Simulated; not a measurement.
# Run report: LiSc₂, single-point calculation

LiSc₂ (3 atoms in the cell), computed with DFT PBE, scalar-relativistic, plane waves, PAW, spin-polarised.

The structure was made by a generator, so it may or may not be a known phase. Figures and captions count atoms from 1; the log counts them from 0 in places.

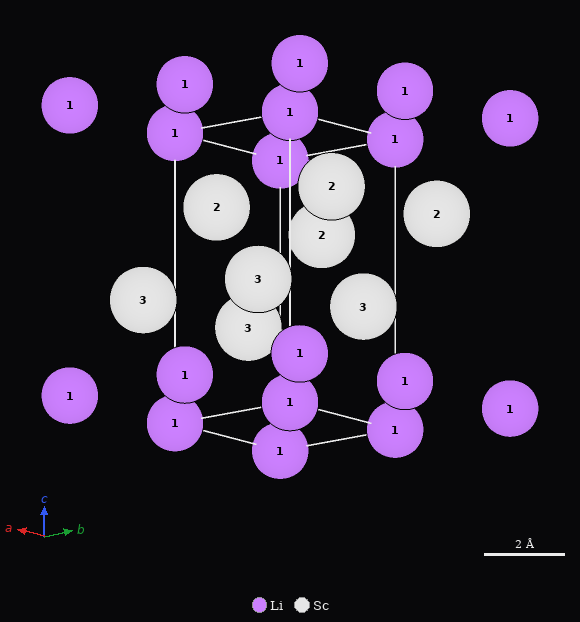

**Figure 1.** The structure (spheres-only view of the cell of the calculation, repeated 2 × 2 × 1, seen at an oblique angle; atoms are numbered from 1 in the order of the input). An atom can appear more than once, as a periodic image.

Input file:
```yaml
crystal:
  lattice:
    - [3.2014345724, 0.0, 0.0]
    - [-1.6007172862, 2.7725236682, 0.0]
    - [0.0, 0.0, 7.8868206]
  atoms:
    - { symbol: Li, position: [0.0, 0.0, 0.0] }
    - { symbol: Sc, position: [0.3333333333, 0.6666666667, 0.6633770612], spin: 1.0 }
    - { symbol: Sc, position: [0.6666666667, 0.3333333333, 0.3366229388], spin: 1.0 }
basis:
  ecutwfc: 420
kpoints:
  mp_grid: { grid: [6, 6, 2] }
hamiltonian:
  xc: pbe
scf:
  occupations: { method: gaussian, width: 0.1 }
  lower_state_search: "off"
output:
  forces: true
  stress: true
  eigenvalues: true
  populations: true
magnetization:
  spin_polarized: true
```

Hardware: 1 thread of Intel Xeon @ 2.50GHz (Skylake/Cascade Lake), 189 GiB of memory available, shared host.

Launch command:
```bash
dft run input.yaml --threads 1 --pin off --max-ram 2560MiB --backend cpu --events-out ev --progress --plain --runs-dir out
```

Log:
```
Engine: dft, x86_64-unknown-linux-gnu
Pseudopotentials: kind: paw
Pseudopotential: Li, paw, valence charge 3, recommended cutoff 420 eV (normal), Li.paw
Pseudopotential: Sc, paw, valence charge 11, recommended cutoff 420 eV (normal), Sc.paw
Functional definition: PBE
  parameter kappa = 0.804
  parameter beta = 0.06672455060314922
  exchange = pbe_x(kappa = kappa, mu = beta*pi^2/3)
  correlation = pbe_c(beta = beta)
Crystal: 3 atoms, lattice volume = 70.004 Å³
Basis set: ecut = 420 eV, 1371 PW (Γ), exchange–correlation on 48×48×108 points (8 copies of the dense FFT grid, shifted against one another)
Bands: 18, of which v1, the nominal top of the filled ones, is band 13 counted from 1 (12 counted from 0)
Symmetry: 12 space group operations
Space group: P-3m1 (ITA 164), of the structure as read, at distance tolerance 4.1e-5 Å
Magnetic group: BNS 164.85 (UNI 1315), of the structure as read, at distance tolerance 4.1e-5 Å
k-points: 14 of 72
Non-local potential: Li, projectors of the file, l = 0: 3, l = 1: 2, l = 2: 1
Non-local potential: Sc, projectors of the file, l = 0: 3, l = 1: 2, l = 2: 3, l = 3: 1
PAW form: soft (Blöchl's): semilocal exchange-correlation on the pseudo side does not see the compensation charge
PAW one-centre angular grid: Li, 110 points (default); XC on 64 Gauss nodes
PAW one-centre angular grid: Sc, 590 points (default); XC on 64 Gauss nodes
Initial density: superposition of atomic densities (chi_scale 0.1, normalization cell)
Starting moments: Σ|m| = 2 μB on 2 of 3 sites
Initial wavefunctions: pseudopotential atomic-orbital guess
Functional: x = pbe(κ = 0.804, μ = 0.2195149727645171), c = pbe(β = 0.06672455060314922)
SCF iter   1: F=—  HF=-4475.851787 eV  |F-HF|=—  |Δ(HF+E_count)|=         —  Δρ=3.90e-2 (↑3.90e-2 ↓3.03e-2)  dr2=1.41e0  dr2_m=7.15e-1  M=0.850 μB ∫|m|=0.850 μB  β_m=0.30  ethr=3.10e-3  ⟨swp⟩=3.7  Hψ=1942  notcnv=0
preconditioner: auto → Kerker (q_TF=auto, 2.298 Å⁻¹)  [metal: Δε(μ)=0.056 eV  Ē_g=2.880 eV  σ=0.100 eV  W_gap=0.30  n_scr=10 (ndim 8)  ℏωp=11.7 eV  f_vac=0.000  D(μ)=6.20/eV (n_scr^D=70)]
spin=Collinear: Kerker preconditioning applied to the charge; magnetization (m = ρ↑ − ρ↓) channel mixes plain (no charge-response kernel on spin).
SCF iter   2: F=—  HF=-4475.874931 eV  |F-HF|=—  |Δ(HF+E_count)|=   2.31e-2  Δρ=2.89e-2 (↑2.89e-2 ↓2.34e-2)  dr2=8.58e-1  dr2_m=4.05e-1  M=0.717 μB ∫|m|=0.717 μB  β_m=0.30  ethr=3.10e-3  ⟨swp⟩=1.5  Hψ=780  notcnv=0  defer=15
SCF iter   3: F=—  HF=-4475.820121 eV  |F-HF|=—  |Δ(HF+E_count)|=   5.48e-2  Δρ=1.92e-2 (↑1.54e-2 ↓1.92e-2)  dr2=2.17e-2  dr2_m=1.89e-1  M=0.750 μB ∫|m|=0.753 μB  β_m=0.30  ethr=3.10e-3  ⟨swp⟩=2.0  Hψ=696  notcnv=0  defer=15
SCF iter   4: F=—  HF=-4475.851199 eV  |F-HF|=—  |Δ(HF+E_count)|=   3.11e-2  Δρ=1.40e-2 (↑1.30e-2 ↓1.40e-2)  dr2=1.08e-2  dr2_m=1.16e-1  M=0.645 μB ∫|m|=0.649 μB  β_m=0.30  ethr=8.67e-5  ⟨swp⟩=2.5  Hψ=996  notcnv=0  defer=18
SCF iter   5: F=—  HF=-4475.871947 eV  |F-HF|=—  |Δ(HF+E_count)|=   2.07e-2  Δρ=1.03e-2 (↑1.03e-2 ↓1.01e-2)  dr2=2.54e-3  dr2_m=6.66e-2  M=0.586 μB ∫|m|=0.591 μB  β_m=0.30  ethr=4.31e-5  ⟨swp⟩=2.2  Hψ=676  notcnv=0  defer=18
SCF iter   6: F=—  HF=-4475.884886 eV  |F-HF|=—  |Δ(HF+E_count)|=   1.29e-2  Δρ=8.16e-3 (↑8.16e-3 ↓7.68e-3)  dr2=3.24e-3  dr2_m=4.01e-2  M=0.526 μB ∫|m|=0.531 μB  β_m=0.30  ethr=1.02e-5  ⟨swp⟩=2.5  Hψ=700  notcnv=0  defer=18
SCF iter   7: F=—  HF=-4475.892073 eV  |F-HF|=—  |Δ(HF+E_count)|=   7.19e-3  Δρ=5.99e-3 (↑5.99e-3 ↓5.98e-3)  dr2=1.02e-4  dr2_m=2.30e-2  M=0.491 μB ∫|m|=0.497 μB  β_m=0.30  ethr=1.02e-5  ⟨swp⟩=2.3  Hψ=638  notcnv=0  defer=18
SCF iter   8: F=—  HF=-4475.896662 eV  |F-HF|=—  |Δ(HF+E_count)|=   4.59e-3  Δρ=4.58e-3 (↑4.58e-3 ↓4.54e-3)  dr2=3.34e-5  dr2_m=1.33e-2  M=0.463 μB ∫|m|=0.469 μB  β_m=0.30  ethr=4.10e-7  ⟨swp⟩=2.1  Hψ=754  notcnv=0  defer=18
Mixer restart at iter 8: flushing history
spin-set hold released at iteration 8 (site moments contracting): the magnetisation degrees of freedom join the quasi-Newton model from the next iteration; the mixer history was flushed
SCF iter   9: F=—  HF=-4475.899428 eV  |F-HF|=—  |Δ(HF+E_count)|=   2.77e-3  Δρ=3.48e-3 (↑3.48e-3 ↓3.46e-3)  dr2=3.78e-5  dr2_m=7.72e-3  M=0.441 μB ∫|m|=0.448 μB  β_m=0.65  ethr=1.34e-7  ⟨swp⟩=2.0  Hψ=781  notcnv=0  defer=18
SCF iter  10: F=—  HF=-4475.903856 eV  |F-HF|=—  |Δ(HF+E_count)|=   4.43e-3  Δρ=2.52e-4 (↑2.52e-4 ↓2.30e-4)  dr2=3.91e-5  dr2_m=3.51e-5  M=0.362 μB ∫|m|=0.372 μB  β_m=0.82  ethr=1.34e-7  ⟨swp⟩=2.7  Hψ=876  notcnv=0  defer=18
SCF iter  11: F=—  HF=-4475.904069 eV  |F-HF|=—  |Δ(HF+E_count)|=   2.12e-4  Δρ=1.71e-4 (↑1.71e-4 ↓1.57e-4)  dr2=6.08e-6  dr2_m=1.68e-5  M=0.349 μB ∫|m|=0.362 μB  β_m=0.91  ethr=1.34e-7  ⟨swp⟩=2.5  Hψ=711  notcnv=0  defer=17
SCF iter  12: F=—  HF=-4475.904263 eV  |F-HF|=—  |Δ(HF+E_count)|=   1.94e-4  Δρ=8.69e-5 (↑7.86e-5 ↓8.69e-5)  dr2=5.69e-7  dr2_m=4.27e-6  M=0.332 μB ∫|m|=0.351 μB  β_m=0.96  ethr=2.43e-8  ⟨swp⟩=2.8  Hψ=893  notcnv=0  defer=17
SCF iter  13: F=—  HF=-4475.904331 eV  |F-HF|=—  |Δ(HF+E_count)|=   6.75e-5  Δρ=6.42e-5 (↑4.07e-5 ↓6.42e-5)  dr2=2.42e-6  dr2_m=1.68e-6  M=0.324 μB ∫|m|=0.349 μB  β_m=0.98  ethr=2.28e-9  ⟨swp⟩=3.0  Hψ=948  notcnv=0  defer=17
SCF iter  14: F=—  HF=-4475.904363 eV  |F-HF|=—  |Δ(HF+E_count)|=   3.28e-5  Δρ=3.76e-5 (↑2.73e-5 ↓3.76e-5)  dr2=1.01e-6  dr2_m=6.35e-7  M=0.319 μB ∫|m|=0.353 μB  β_m=0.99  ethr=2.28e-9  ⟨swp⟩=3.0  Hψ=947  notcnv=0  defer=17
SCF iter  15: F=—  HF=-4475.904371 eV  |F-HF|=—  |Δ(HF+E_count)|=   8.03e-6  Δρ=2.04e-5 (↑1.49e-5 ↓2.04e-5)  dr2=1.85e-7  dr2_m=1.85e-7  M=0.322 μB ∫|m|=0.359 μB  β_m=0.99  ethr=2.28e-9  ⟨swp⟩=3.0  Hψ=922  notcnv=0  defer=17
iter 16 did not close the SCF: its close was put off for a magnetic moment that had not settled (scf_convergence_deferred on its scf_iter line)
SCF iter  16: F=-4475.904374 eV  HF=-4475.904374 eV  |F-HF|=9.19e-8  |Δ(HF+E_count)|=   2.58e-6  Δρ=7.07e-6 (↑7.07e-6 ↓6.90e-6)  dr2=1.88e-8  dr2_m=2.58e-8  M=0.324 μB ∫|m|=0.363 μB  β_m=1.00  ethr=4.00e-10  ⟨swp⟩=7.2  Hψ=2099  notcnv=0
iter 17 did not close the SCF: its close was put off for a magnetic moment that had not settled (scf_convergence_deferred on its scf_iter line)
SCF iter  17: F=-4475.904374 eV  HF=-4475.904374 eV  |F-HF|=1.25e-8  |Δ(HF+E_count)|=   3.65e-7  Δρ=2.82e-6 (↑2.55e-6 ↓2.82e-6)  dr2=1.96e-9  dr2_m=4.06e-9  M=0.325 μB ∫|m|=0.364 μB  β_m=1.00  ethr=7.51e-11  ⟨swp⟩=2.0  Hψ=1684  notcnv=0
iter 18 did not close the SCF: its close was put off for a magnetic moment that had not settled (scf_convergence_deferred on its scf_iter line)
SCF iter  18: F=-4475.904374 eV  HF=-4475.904374 eV  |F-HF|=7.56e-10  |Δ(HF+E_count)|=   5.23e-8  Δρ=8.00e-7 (↑3.83e-7 ↓8.00e-7)  dr2=4.34e-10  dr2_m=1.60e-10  M=0.325 μB ∫|m|=0.365 μB  β_m=1.00  ethr=7.85e-12  ⟨swp⟩=1.1  Hψ=1589  notcnv=0
SCF iter  19: F=-4475.904374 eV  HF=-4475.904374 eV  |F-HF|=1.24e-10  |Δ(HF+E_count)|=   1.55e-9  Δρ=2.80e-7 (↑1.53e-7 ↓2.80e-7)  dr2=3.24e-11  dr2_m=2.74e-11  M=0.325 μB ∫|m|=0.365 μB  ethr=1.74e-12  ⟨swp⟩=1.0  Hψ=1378  notcnv=0
SCF 1 converged in 19 iterations: F = -4475.904374 eV  dr2 = 3.24e-11
  greatest PAW one-centre occupation: 1.000 electrons in one spin orbital (limit 2), on the Li atom at site 0 (counted from 0), in its partial waves of l = 0
```

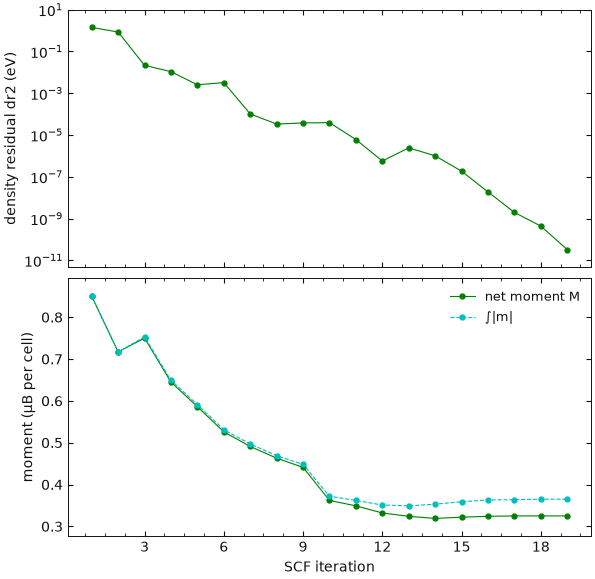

**Figure 2.** Convergence of the self-consistent field: density residual dr2 and magnetic moment against the SCF iteration. The residual comes down, with one marked jump up, by a factor of about 4, at step 13. The net moment goes from 0.8 to 0.3 μB per cell.

```
SCF converged after 19 iterations
Magnetization: 0.3254 μB (12.6627 up, 12.3373 down)
Absolute magnetization: 0.3650 μB (∫|ρ↑−ρ↓|, with the PAW one-centre terms)
Spin contamination: 0.0202 ħ² per cell (⟨S²⟩ above its minimum at these occupations)
Per-site moments (μB) at R_I (Å): [(0.002096030009167918, 1.320591761102575), (0.10783990260254384, 1.3081900834183764), (0.10783990260254377, 1.3081900834183764)]
Free energy (F): -4475.904374 eV
Harris-Foulkes:  -4475.904374 eV  (|F-HF|=1.24e-10)
Internal energy: -4475.879249 eV  (E = F + TS)
E sigma→0 (E₀):  -4475.891812 eV
Entropy (-TS):   -0.025126 eV (-8.375 meV/atom)
Fermi energy:    6.766686 eV
--- Per-component energies (eV) ---
  E_band       = -464.840726
  E_kinetic    = 542.603739
  E_local      = -2333.082378  (includes V_loc(G=0)·N_el)
  E_nonlocal   = 134.561691
  E_hartree    = 853.494338
  E_xc         = -218.109815
  E_vxc        = -270.433843  (∫ρ·V_xc dr)
  E_paw        = -1932.447066  (= ΣΔE_a)
  E_vpaw       = -245.478569  (= ΣTr[D̂ρ^β])
  E_aug_tail   = 0.000040  (compensation charges beyond the density's cutoff)
  E_ewald      = -1522.899798
  E_smearing   = -0.025126  (= −TS)
  E_closure    = -0.000000  (closes the sum)
  Σ components = -4475.904374   (vs F -4475.904374, Δ=0.00e0)
--- Forces (eV/Å), atoms counted from 1 ---
  atom   1  Li    -0.00000000     0.00000000     0.00000000
  atom   2  Sc     0.00000000     0.00000000    -0.03063001
  atom   3  Sc     0.00000000    -0.00000000     0.03063001
  max |Σ_I F_I| component: 3.66e-31 eV/Å
--- Stress (GPa, compression-positive) ---
        0.272195      -0.000000       0.000000
       -0.000000       0.272195       0.000000
        0.000000       0.000000       0.670092
  P = ⅓ Tr σ = 0.4048 GPa (4.048 kbar)
--- Band table (eV; the first three rows and the last of 28) ---
  k-point 0 ↑: bands = ["-42.6600", "-42.6178", "-39.2819", "-21.4174", "-21.1603", "-21.0947", "-21.0947", "-21.0599", "-21.0599", "1.9420", "3.8238", "4.9712", "7.0150", "7.8634", "8.3840", "8.3840", "8.5211", "8.5211"]
  k-point 1 ↑: bands = ["-42.6600", "-42.6178", "-39.2819", "-21.4173", "-21.1604", "-21.0947", "-21.0947", "-21.0599", "-21.0599", "2.1669", "3.1376", "5.6675", "6.8964", "7.9429", "8.3854", "8.3854", "8.5144", "8.5144"]
  k-point 2 ↑: bands = ["-42.6449", "-42.6077", "-39.2801", "-21.3944", "-21.2132", "-21.1498", "-21.1337", "-21.1199", "-21.0775", "2.5489", "4.4170", "5.2143", "7.0269", "7.7487", "7.9311", "8.3073", "8.7838", "8.9013"]
  k-point 13 ↓: bands = ["-42.5098", "-42.5098", "-39.2733", "-21.2971", "-21.2951", "-21.2951", "-21.2182", "-21.1144", "-21.1144", "6.2580", "6.7866", "6.7866", "7.1539", "7.1853", "7.1853", "7.2535", "9.3792", "9.3792"]
--- Löwdin populations: 3 sites ---
  site symbol       q [e]    m [muB]
     0     Li      2.8258     0.0062
     1     Sc     10.9160     0.1443
     2     Sc     10.9160     0.1443
  spilling = 0.013691 (of n_electrons = 25.000000)
```

File populations.tsv:
```
# site	symbol	l	j	q_up	q_dn
# orbitals = lowdin
# n_electrons = 25.000000
# spilling = 0.013691
0	Li	0_1S	-	0.988249	0.988099
0	Li	0_2S	-	0.427733	0.421673
1	Sc	0_3S	-	0.982416	0.982361
1	Sc	0_4S	-	0.494336	0.489991
1	Sc	1_3P	-	2.994111	2.993351
1	Sc	2_3D	-	1.059257	0.920160
2	Sc	0_3S	-	0.982416	0.982361
2	Sc	0_4S	-	0.494336	0.489991
2	Sc	1_3P	-	2.994111	2.993351
2	Sc	2_3D	-	1.059257	0.920160
```

Key numbers:

```json
{"quantity": "outcome", "value": "converged"}
{"quantity": "space group (tolerance 0.01 Å)", "value": "P-3m1 (164)"}
{"quantity": "electrons treated", "value": "25"}
{"quantity": "free energy", "value": "−4475.9044 eV"}
{"quantity": "Fermi energy", "value": "6.767 eV"}
{"quantity": "gap on the k-point mesh", "value": "none (metallic)"}
{"quantity": "net moment of the cell", "value": "0.33 μB"}
{"quantity": "integrated absolute moment", "value": "0.36 μB"}
{"quantity": "pressure", "value": "0.40 GPa"}
{"quantity": "largest force (length of the vector)", "value": "0.031 eV/Å"}
{"quantity": "wall time", "value": "9.8 s"}
{"quantity": "peak memory", "value": "0.36 GiB"}
```
